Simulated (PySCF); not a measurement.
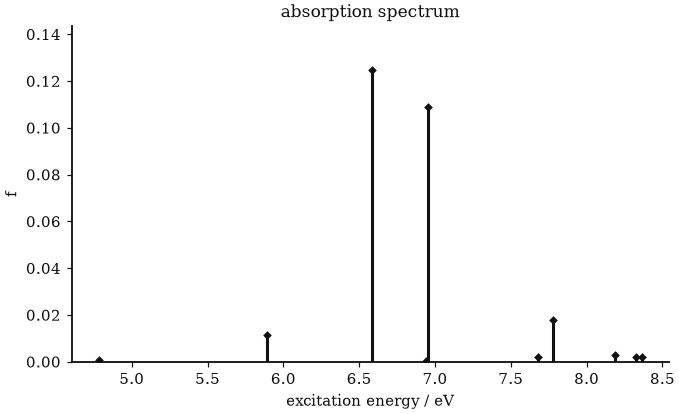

Computed absorption of C₂H₃N (ethenimine), SMILES C=C=N. Vertical TDDFT excitations, ωB97X-D/aug-cc-pVTZ, PySCF, at a PBE0-D3(BJ)/def2-TZVP geometry (no frequency check), gas phase. The lowest 10 singlet states are shown.

Where is the lowest singlet, and is it bright?

S1 lies at 4.78 eV (259 nm) with f = 0.001, mainly HOMO → LUMO+3 (80 %); it is dark or nearly so.

Which of the computed transitions is the brightest, and what character does the calculation give it?

S3 at 6.59 eV (188 nm), f = 0.125, mainly HOMO → LUMO+1 (60 %).

Does any vertical transition fall in the visible?

No singlet lies below 3.1 eV (beyond 400 nm), so at this level no vertical transition falls in the visible.

Note: core orbitals are frozen in the response.

Cost: the TDDFT wB97X-D/aug-cc-pVTZ run behind this (6 atoms in its input) took 20 s (wall time) on one thread of Arm Neoverse V1, with a peak memory of 0.71 GiB. The host was shared with other jobs.
